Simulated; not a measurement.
## Molecular dynamics of Si2H4Cl4O (part 1 of 3)

System: Si2H4Cl4O.
Method: RHF/def2-SVP.

It belongs to a series of runs on one base structure; here: dynamics from the highest image of the converged band. Figures and captions count atoms from 1; the log counts them from 0 in places.

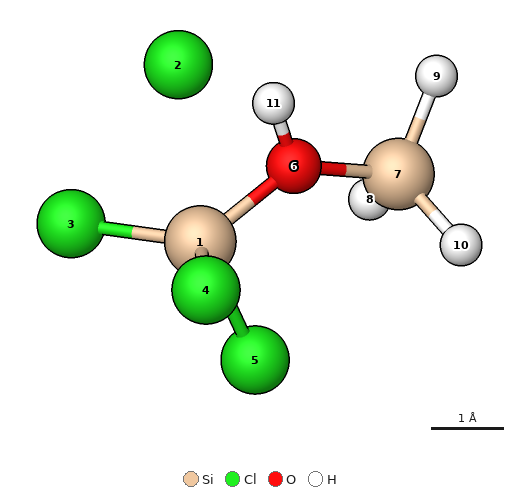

Figure 1. The input geometry (ball-and-stick view, seen at a tilt; atoms are numbered from 1 in the order of the input).

Input
```yaml
crystal:
  periodic: [false, false, false]
  atoms:
    - { symbol: Si, position_ang: [-0.184382, 0.046363, -0.220591] }
    - { symbol: Cl, position_ang: [-0.271361, 1.024775, 2.276498] }
    - { symbol: Cl, position_ang: [1.444362, -1.017033, 0.354149] }
    - { symbol: Cl, position_ang: [0.042617, 1.956917, -0.86272] }
    - { symbol: Cl, position_ang: [-0.707428, -0.932405, -2.007624] }
    - { symbol: O, position_ang: [-1.709094, -0.350044, 0.55096] }
    - { symbol: Si, position_ang: [-3.200047, -1.179803, 0.142082] }
    - { symbol: H, position_ang: [-2.863142, -2.574325, -0.15003] }
    - { symbol: H, position_ang: [-3.974423, -1.034907, 1.381348] }
    - { symbol: H, position_ang: [-3.804634, -0.466428, -0.984667] }
    - { symbol: H, position_ang: [-1.559369, 0.09409, 1.472395] }
basis:
  gaussian: { orbitals: def2-SVP }
hamiltonian:
  xc: hf
md:
  timestep: 0.5
  n_steps: 200
  ensemble: nve
  temperature: 100.0
  initial_velocities: maxwell_boltzmann
  seed: 7419
```

Run on 4 threads of Arm Neoverse V2, 24 GiB of memory available, shared host.

Run as:
```bash
dft run input.yaml --threads 4 --pin off --max-ram 5120MiB --backend cpu --events-out ev --progress --plain --runs-dir out
```

Log
```
Engine: dft, aarch64-unknown-linux-gnu
Functional definition: HF
  exchange = exact_x
  correlation = 0
1390 factors; integrals over basis functions are off by at most 5.6e-4 eV
mean field evaluation 1: about -67819.1338 eV, gradient 3.3e1 eV
mean field evaluation 2: about -67819.1391 eV, gradient 3.3e1 eV
mean field evaluation 4: about -67822.2490 eV, gradient 2.8e0 eV
mean field evaluation 8: about -67822.2802 eV, gradient 1.5e-4 eV
mean field -67822.28022127 eV, -2492.4228265390 hartree, gradient 2.6e-5 eV, S^2 0.000000; 0 other end points of the search recorded, 0 dependent functions left out
the calculation of the forces begins
reference -67822.28022127 eV, -2492.4228265390 hartree; 54, 54 occupied and 88, 88 virtual orbitals, 1390 factors
md step     0: t =     0.00 fs  T =   100.0 K  F+E_penalty+E_count = -67822.28022127 eV  E_kin = 0.116334 eV  conserved = -67822.16388727 eV  (27 SCF iters)
these checks for a lower state are left out or cut short: starts, cluster_reference, orbital_swaps, neighbouring_geometries, increment
1390 factors; integrals over basis functions are off by at most 5.6e-4 eV
mean field evaluation 16: about -67822.2794 eV, gradient 1.5e-4 eV
mean field -67822.27944730 eV, -2492.4227980963 hartree, gradient 5.7e-6 eV, S^2 0.000000; 0 other end points of the search recorded, 0 dependent functions left out
the calculation of the forces begins
reference -67822.27944730 eV, -2492.4227980963 hartree; 54, 54 occupied and 88, 88 virtual orbitals, 1390 factors
md step     1: t =     0.50 fs  T =    99.3 K  F+E_penalty+E_count = -67822.27944730 eV  E_kin = 0.115566 eV  conserved = -67822.16388145 eV  (29 SCF iters)
[... from here on the SCF iterations and repeated set-up lines of each step are left out, up to the last step ...]
md step     2: t =     1.00 fs  T =    97.4 K  F+E_penalty+E_count = -67822.27717183 eV  E_kin = 0.113309 eV  conserved = -67822.16386251 eV  (29 SCF iters)
md step     3: t =     1.50 fs  T =    94.4 K  F+E_penalty+E_count = -67822.27369714 eV  E_kin = 0.109863 eV  conserved = -67822.16383386 eV  (29 SCF iters)
md step     4: t =     2.00 fs  T =    90.8 K  F+E_penalty+E_count = -67822.26947812 eV  E_kin = 0.105677 eV  conserved = -67822.16380096 eV  (29 SCF iters)
md step     5: t =     2.50 fs  T =    87.0 K  F+E_penalty+E_count = -67822.26503450 eV  E_kin = 0.101264 eV  conserved = -67822.16377054 eV  (29 SCF iters)
md step     6: t =     3.00 fs  T =    83.5 K  F+E_penalty+E_count = -67822.26084642 eV  E_kin = 0.097097 eV  conserved = -67822.16374894 eV  (29 SCF iters)
md step     7: t =     3.50 fs  T =    80.4 K  F+E_penalty+E_count = -67822.25725817 eV  E_kin = 0.093518 eV  conserved = -67822.16373972 eV  (29 SCF iters)
md step     8: t =     4.00 fs  T =    77.9 K  F+E_penalty+E_count = -67822.25441674 eV  E_kin = 0.090673 eV  conserved = -67822.16374397 eV  (29 SCF iters)
md step     9: t =     4.50 fs  T =    76.1 K  F+E_penalty+E_count = -67822.25225731 eV  E_kin = 0.088498 eV  conserved = -67822.16375931 eV  (28 SCF iters)
md step    10: t =     5.00 fs  T =    74.6 K  F+E_penalty+E_count = -67822.25054084 eV  E_kin = 0.086760 eV  conserved = -67822.16378060 eV  (29 SCF iters)
md step    11: t =     5.50 fs  T =    73.2 K  F+E_penalty+E_count = -67822.24893191 eV  E_kin = 0.085130 eV  conserved = -67822.16380187 eV  (29 SCF iters)
md step    12: t =     6.00 fs  T =    71.6 K  F+E_penalty+E_count = -67822.24709355 eV  E_kin = 0.083276 eV  conserved = -67822.16381739 eV  (29 SCF iters)
md step    13: t =     6.50 fs  T =    69.6 K  F+E_penalty+E_count = -67822.24477662 eV  E_kin = 0.080953 eV  conserved = -67822.16382339 eV  (29 SCF iters)
md step    14: t =     7.00 fs  T =    67.1 K  F+E_penalty+E_count = -67822.24188138 eV  E_kin = 0.078063 eV  conserved = -67822.16381841 eV  (29 SCF iters)
md step    15: t =     7.50 fs  T =    64.2 K  F+E_penalty+E_count = -67822.23848182 eV  E_kin = 0.074678 eV  conserved = -67822.16380343 eV  (29 SCF iters)
md step    16: t =     8.00 fs  T =    61.1 K  F+E_penalty+E_count = -67822.23481067 eV  E_kin = 0.071029 eV  conserved = -67822.16378140 eV  (29 SCF iters)
md step    17: t =     8.50 fs  T =    58.0 K  F+E_penalty+E_count = -67822.23121241 eV  E_kin = 0.067456 eV  conserved = -67822.16375666 eV  (29 SCF iters)
md step    18: t =     9.00 fs  T =    55.3 K  F+E_penalty+E_count = -67822.22807593 eV  E_kin = 0.064342 eV  conserved = -67822.16373384 eV  (30 SCF iters)
md step    19: t =     9.50 fs  T =    53.3 K  F+E_penalty+E_count = -67822.22576111 eV  E_kin = 0.062044 eV  conserved = -67822.16371714 eV  (21 SCF iters)
md step    20: t =    10.00 fs  T =    52.3 K  F+E_penalty+E_count = -67822.22453181 eV  E_kin = 0.060822 eV  conserved = -67822.16370970 eV  (19 SCF iters)
md step    21: t =    10.50 fs  T =    52.3 K  F+E_penalty+E_count = -67822.22450596 eV  E_kin = 0.060793 eV  conserved = -67822.16371311 eV  (22 SCF iters)
md step    22: t =    11.00 fs  T =    53.2 K  F+E_penalty+E_count = -67822.22562987 eV  E_kin = 0.061903 eV  conserved = -67822.16372715 eV  (22 SCF iters)
md step    23: t =    11.50 fs  T =    55.0 K  F+E_penalty+E_count = -67822.22768072 eV  E_kin = 0.063931 eV  conserved = -67822.16374998 eV  (22 SCF iters)
md step    24: t =    12.00 fs  T =    57.2 K  F+E_penalty+E_count = -67822.23029692 eV  E_kin = 0.066519 eV  conserved = -67822.16377810 eV  (29 SCF iters)
md step    25: t =    12.50 fs  T =    59.5 K  F+E_penalty+E_count = -67822.23303320 eV  E_kin = 0.069226 eV  conserved = -67822.16380716 eV  (29 SCF iters)
md step    26: t =    13.00 fs  T =    61.5 K  F+E_penalty+E_count = -67822.23543196 eV  E_kin = 0.071600 eV  conserved = -67822.16383208 eV  (29 SCF iters)
md step    27: t =    13.50 fs  T =    63.0 K  F+E_penalty+E_count = -67822.23710169 eV  E_kin = 0.073253 eV  conserved = -67822.16384852 eV  (29 SCF iters)
md step    28: t =    14.00 fs  T =    63.6 K  F+E_penalty+E_count = -67822.23778706 eV  E_kin = 0.073934 eV  conserved = -67822.16385320 eV  (29 SCF iters)
md step    29: t =    14.50 fs  T =    63.2 K  F+E_penalty+E_count = -67822.23741846 eV  E_kin = 0.073573 eV  conserved = -67822.16384520 eV  (29 SCF iters)
md step    30: t =    15.00 fs  T =    62.1 K  F+E_penalty+E_count = -67822.23612678 eV  E_kin = 0.072301 eV  conserved = -67822.16382611 eV  (29 SCF iters)
md step    31: t =    15.50 fs  T =    60.5 K  F+E_penalty+E_count = -67822.23421742 eV  E_kin = 0.070418 eV  conserved = -67822.16379991 eV  (29 SCF iters)
md step    32: t =    16.00 fs  T =    58.7 K  F+E_penalty+E_count = -67822.23210504 eV  E_kin = 0.068332 eV  conserved = -67822.16377261 eV  (29 SCF iters)
md step    33: t =    16.50 fs  T =    57.1 K  F+E_penalty+E_count = -67822.23021995 eV  E_kin = 0.066469 eV  conserved = -67822.16375062 eV  (29 SCF iters)
md step    34: t =    17.00 fs  T =    56.0 K  F+E_penalty+E_count = -67822.22890788 eV  E_kin = 0.065169 eV  conserved = -67822.16373921 eV  (29 SCF iters)
md step    35: t =    17.50 fs  T =    55.5 K  F+E_penalty+E_count = -67822.22834794 eV  E_kin = 0.064607 eV  conserved = -67822.16374108 eV  (29 SCF iters)
md step    36: t =    18.00 fs  T =    55.7 K  F+E_penalty+E_count = -67822.22851085 eV  E_kin = 0.064755 eV  conserved = -67822.16375558 eV  (29 SCF iters)
md step    37: t =    18.50 fs  T =    56.2 K  F+E_penalty+E_count = -67822.22916892 eV  E_kin = 0.065390 eV  conserved = -67822.16377895 eV  (28 SCF iters)
md step    38: t =    19.00 fs  T =    56.9 K  F+E_penalty+E_count = -67822.22995470 eV  E_kin = 0.066149 eV  conserved = -67822.16380535 eV  (29 SCF iters)
md step    39: t =    19.50 fs  T =    57.3 K  F+E_penalty+E_count = -67822.23045197 eV  E_kin = 0.066624 eV  conserved = -67822.16382846 eV  (29 SCF iters)
md step    40: t =    20.00 fs  T =    57.1 K  F+E_penalty+E_count = -67822.23029455 eV  E_kin = 0.066452 eV  conserved = -67822.16384304 eV  (29 SCF iters)
md step    41: t =    20.50 fs  T =    56.2 K  F+E_penalty+E_count = -67822.22924863 eV  E_kin = 0.065402 eV  conserved = -67822.16384615 eV  (29 SCF iters)
md step    42: t =    21.00 fs  T =    54.5 K  F+E_penalty+E_count = -67822.22726073 eV  E_kin = 0.063423 eV  conserved = -67822.16383749 eV  (29 SCF iters)
md step    43: t =    21.50 fs  T =    52.1 K  F+E_penalty+E_count = -67822.22446400 eV  E_kin = 0.060645 eV  conserved = -67822.16381909 eV  (29 SCF iters)
md step    44: t =    22.00 fs  T =    49.3 K  F+E_penalty+E_count = -67822.22114615 eV  E_kin = 0.057351 eV  conserved = -67822.16379476 eV  (29 SCF iters)
md step    45: t =    22.50 fs  T =    46.3 K  F+E_penalty+E_count = -67822.21768897 eV  E_kin = 0.053920 eV  conserved = -67822.16376931 eV  (29 SCF iters)
md step    46: t =    23.00 fs  T =    43.6 K  F+E_penalty+E_count = -67822.21449344 eV  E_kin = 0.050746 eV  conserved = -67822.16374744 eV  (29 SCF iters)
md step    47: t =    23.50 fs  T =    41.4 K  F+E_penalty+E_count = -67822.21190556 eV  E_kin = 0.048173 eV  conserved = -67822.16373300 eV  (28 SCF iters)
md step    48: t =    24.00 fs  T =    39.9 K  F+E_penalty+E_count = -67822.21015489 eV  E_kin = 0.046427 eV  conserved = -67822.16372830 eV  (28 SCF iters)
md step    49: t =    24.50 fs  T =    39.2 K  F+E_penalty+E_count = -67822.20931582 eV  E_kin = 0.045582 eV  conserved = -67822.16373420 eV  (28 SCF iters)
md step    50: t =    25.00 fs  T =    39.2 K  F+E_penalty+E_count = -67822.20929527 eV  E_kin = 0.045546 eV  conserved = -67822.16374955 eV  (28 SCF iters)
md step    51: t =    25.50 fs  T =    39.6 K  F+E_penalty+E_count = -67822.20984985 eV  E_kin = 0.046078 eV  conserved = -67822.16377165 eV  (28 SCF iters)
md step    52: t =    26.00 fs  T =    40.3 K  F+E_penalty+E_count = -67822.21062893 eV  E_kin = 0.046832 eV  conserved = -67822.16379662 eV  (28 SCF iters)
md step    53: t =    26.50 fs  T =    40.8 K  F+E_penalty+E_count = -67822.21123758 eV  E_kin = 0.047418 eV  conserved = -67822.16381988 eV  (28 SCF iters)
md step    54: t =    27.00 fs  T =    40.8 K  F+E_penalty+E_count = -67822.21131016 eV  E_kin = 0.047473 eV  conserved = -67822.16383672 eV  (28 SCF iters)
md step    55: t =    27.50 fs  T =    40.2 K  F+E_penalty+E_count = -67822.21058317 eV  E_kin = 0.046740 eV  conserved = -67822.16384361 eV  (28 SCF iters)
md step    56: t =    28.00 fs  T =    38.8 K  F+E_penalty+E_count = -67822.20895224 eV  E_kin = 0.045114 eV  conserved = -67822.16383848 eV  (28 SCF iters)
md step    57: t =    28.50 fs  T =    36.7 K  F+E_penalty+E_count = -67822.20650247 eV  E_kin = 0.042681 eV  conserved = -67822.16382191 eV  (28 SCF iters)
md step    58: t =    29.00 fs  T =    34.1 K  F+E_penalty+E_count = -67822.20350059 eV  E_kin = 0.039704 eV  conserved = -67822.16379661 eV  (28 SCF iters)
md step    59: t =    29.50 fs  T =    31.4 K  F+E_penalty+E_count = -67822.20034873 eV  E_kin = 0.036581 eV  conserved = -67822.16376770 eV  (28 SCF iters)
md step    60: t =    30.00 fs  T =    29.0 K  F+E_penalty+E_count = -67822.19750414 eV  E_kin = 0.033763 eV  conserved = -67822.16374135 eV  (28 SCF iters)
md step    61: t =    30.50 fs  T =    27.2 K  F+E_penalty+E_count = -67822.19538244 eV  E_kin = 0.031659 eV  conserved = -67822.16372339 eV  (28 SCF iters)
md step    62: t =    31.00 fs  T =    26.3 K  F+E_penalty+E_count = -67822.19426656 eV  E_kin = 0.030549 eV  conserved = -67822.16371780 eV  (30 SCF iters)
md step    63: t =    31.50 fs  T =    26.2 K  F+E_penalty+E_count = -67822.19424478 eV  E_kin = 0.030519 eV  conserved = -67822.16372561 eV  (28 SCF iters)
md step    64: t =    32.00 fs  T =    27.0 K  F+E_penalty+E_count = -67822.19519441 eV  E_kin = 0.031450 eV  conserved = -67822.16374465 eV  (28 SCF iters)
md step    65: t =    32.50 fs  T =    28.4 K  F+E_penalty+E_count = -67822.19681551 eV  E_kin = 0.033045 eV  conserved = -67822.16377017 eV  (28 SCF iters)
md step    66: t =    33.00 fs  T =    30.0 K  F+E_penalty+E_count = -67822.19870500 eV  E_kin = 0.034909 eV  conserved = -67822.16379615 eV  (28 SCF iters)
md step    67: t =    33.50 fs  T =    31.5 K  F+E_penalty+E_count = -67822.20045088 eV  E_kin = 0.036634 eV  conserved = -67822.16381674 eV  (28 SCF iters)
md step    68: t =    34.00 fs  T =    32.6 K  F+E_penalty+E_count = -67822.20172319 eV  E_kin = 0.037895 eV  conserved = -67822.16382785 eV  (28 SCF iters)
md step    69: t =    34.50 fs  T =    33.1 K  F+E_penalty+E_count = -67822.20234021 eV  E_kin = 0.038512 eV  conserved = -67822.16382778 eV  (28 SCF iters)
md step    70: t =    35.00 fs  T =    33.1 K  F+E_penalty+E_count = -67822.20229795 eV  E_kin = 0.038481 eV  conserved = -67822.16381706 eV  (28 SCF iters)
md step    71: t =    35.50 fs  T =    32.6 K  F+E_penalty+E_count = -67822.20176138 eV  E_kin = 0.037963 eV  conserved = -67822.16379831 eV  (27 SCF iters)
md step    72: t =    36.00 fs  T =    32.0 K  F+E_penalty+E_count = -67822.20102271 eV  E_kin = 0.037247 eV  conserved = -67822.16377561 eV  (28 SCF iters)
md step    73: t =    36.50 fs  T =    31.5 K  F+E_penalty+E_count = -67822.20043831 eV  E_kin = 0.036685 eV  conserved = -67822.16375335 eV  (28 SCF iters)
md step    74: t =    37.00 fs  T =    31.5 K  F+E_penalty+E_count = -67822.20035863 eV  E_kin = 0.036623 eV  conserved = -67822.16373573 eV  (28 SCF iters)
md step    75: t =    37.50 fs  T =    32.1 K  F+E_penalty+E_count = -67822.20106262 eV  E_kin = 0.037337 eV  conserved = -67822.16372574 eV  (28 SCF iters)
md step    76: t =    38.00 fs  T =    33.5 K  F+E_penalty+E_count = -67822.20270862 eV  E_kin = 0.038984 eV  conserved = -67822.16372507 eV  (28 SCF iters)
md step    77: t =    38.50 fs  T =    35.7 K  F+E_penalty+E_count = -67822.20530706 eV  E_kin = 0.041573 eV  conserved = -67822.16373380 eV  (28 SCF iters)
md step    78: t =    39.00 fs  T =    38.7 K  F+E_penalty+E_count = -67822.20871927 eV  E_kin = 0.044969 eV  conserved = -67822.16375043 eV  (28 SCF iters)
md step    79: t =    39.50 fs  T =    42.0 K  F+E_penalty+E_count = -67822.21268169 eV  E_kin = 0.048910 eV  conserved = -67822.16377199 eV  (28 SCF iters)
md step    80: t =    40.00 fs  T =    45.6 K  F+E_penalty+E_count = -67822.21685224 eV  E_kin = 0.053057 eV  conserved = -67822.16379475 eV  (28 SCF iters)
md step    81: t =    40.50 fs  T =    49.0 K  F+E_penalty+E_count = -67822.22087119 eV  E_kin = 0.057057 eV  conserved = -67822.16381439 eV  (28 SCF iters)
md step    82: t =    41.00 fs  T =    52.1 K  F+E_penalty+E_count = -67822.22442824 eV  E_kin = 0.060601 eV  conserved = -67822.16382734 eV  (28 SCF iters)
md step    83: t =    41.50 fs  T =    54.6 K  F+E_penalty+E_count = -67822.22732186 eV  E_kin = 0.063491 eV  conserved = -67822.16383058 eV  (28 SCF iters)
md step    84: t =    42.00 fs  T =    56.5 K  F+E_penalty+E_count = -67822.22950239 eV  E_kin = 0.065679 eV  conserved = -67822.16382352 eV  (29 SCF iters)
md step    85: t =    42.50 fs  T =    57.8 K  F+E_penalty+E_count = -67822.23108409 eV  E_kin = 0.067277 eV  conserved = -67822.16380750 eV  (28 SCF iters)
md step    86: t =    43.00 fs  T =    58.9 K  F+E_penalty+E_count = -67822.23232323 eV  E_kin = 0.068538 eV  conserved = -67822.16378567 eV  (28 SCF iters)
md step    87: t =    43.50 fs  T =    60.0 K  F+E_penalty+E_count = -67822.23356365 eV  E_kin = 0.069800 eV  conserved = -67822.16376325 eV  (28 SCF iters)
md step    88: t =    44.00 fs  T =    61.4 K  F+E_penalty+E_count = -67822.23515747 eV  E_kin = 0.071412 eV  conserved = -67822.16374557 eV  (28 SCF iters)
md step    89: t =    44.50 fs  T =    63.3 K  F+E_penalty+E_count = -67822.23738157 eV  E_kin = 0.073645 eV  conserved = -67822.16373698 eV  (28 SCF iters)
md step    90: t =    45.00 fs  T =    65.9 K  F+E_penalty+E_count = -67822.24037032 eV  E_kin = 0.076631 eV  conserved = -67822.16373953 eV  (28 SCF iters)
md step    91: t =    45.50 fs  T =    69.1 K  F+E_penalty+E_count = -67822.24408385 eV  E_kin = 0.080332 eV  conserved = -67822.16375230 eV  (27 SCF iters)
md step    92: t =    46.00 fs  T =    72.7 K  F+E_penalty+E_count = -67822.24832226 eV  E_kin = 0.084551 eV  conserved = -67822.16377171 eV  (28 SCF iters)
md step    93: t =    46.50 fs  T =    76.5 K  F+E_penalty+E_count = -67822.25278229 eV  E_kin = 0.088990 eV  conserved = -67822.16379224 eV  (28 SCF iters)
md step    94: t =    47.00 fs  T =    80.2 K  F+E_penalty+E_count = -67822.25714259 eV  E_kin = 0.093335 eV  conserved = -67822.16380795 eV  (28 SCF iters)
md step    95: t =    47.50 fs  T =    83.7 K  F+E_penalty+E_count = -67822.26115596 eV  E_kin = 0.097342 eV  conserved = -67822.16381407 eV  (28 SCF iters)
md step    96: t =    48.00 fs  T =    86.7 K  F+E_penalty+E_count = -67822.26472594 eV  E_kin = 0.100918 eV  conserved = -67822.16380756 eV  (28 SCF iters)
md step    97: t =    48.50 fs  T =    89.5 K  F+E_penalty+E_count = -67822.26795437 eV  E_kin = 0.104167 eV  conserved = -67822.16378786 eV  (28 SCF iters)
md step    98: t =    49.00 fs  T =    92.3 K  F+E_penalty+E_count = -67822.27115213 eV  E_kin = 0.107396 eV  conserved = -67822.16375600 eV  (27 SCF iters)
md step    99: t =    49.50 fs  T =    95.5 K  F+E_penalty+E_count = -67822.27481978 eV  E_kin = 0.111105 eV  conserved = -67822.16371481 eV  (27 SCF iters)
md step   100: t =    50.00 fs  T =    99.7 K  F+E_penalty+E_count = -67822.27960573 eV  E_kin = 0.115938 eV  conserved = -67822.16366760 eV  (27 SCF iters)
md step   101: t =    50.50 fs  T =   105.4 K  F+E_penalty+E_count = -67822.28625673 eV  E_kin = 0.122640 eV  conserved = -67822.16361640 eV  (27 SCF iters)
md step   102: t =    51.00 fs  T =   113.5 K  F+E_penalty+E_count = -67822.29557782 eV  E_kin = 0.132014 eV  conserved = -67822.16356406 eV  (27 SCF iters)
md step   103: t =    51.50 fs  T =   124.5 K  F+E_penalty+E_count = -67822.30840059 eV  E_kin = 0.144890 eV  conserved = -67822.16351014 eV  (28 SCF iters)
md step   104: t =    52.00 fs  T =   139.4 K  F+E_penalty+E_count = -67822.32557593 eV  E_kin = 0.162120 eV  conserved = -67822.16345618 eV  (28 SCF iters)
md step   105: t =    52.50 fs  T =   158.6 K  F+E_penalty+E_count = -67822.34796518 eV  E_kin = 0.184560 eV  conserved = -67822.16340516 eV  (30 SCF iters)
md step   106: t =    53.00 fs  T =   183.1 K  F+E_penalty+E_count = -67822.37641021 eV  E_kin = 0.213044 eV  conserved = -67822.16336580 eV  (28 SCF iters)
md step   107: t =    53.50 fs  T =   213.4 K  F+E_penalty+E_count = -67822.41162466 eV  E_kin = 0.248266 eV  conserved = -67822.16335877 eV  (27 SCF iters)
```

Time and hardware: the run behind this (11 atoms in its input) needed 5.4 min of wall time on 4 threads of Arm Neoverse V2. The machine was shared, and the program was a development build.
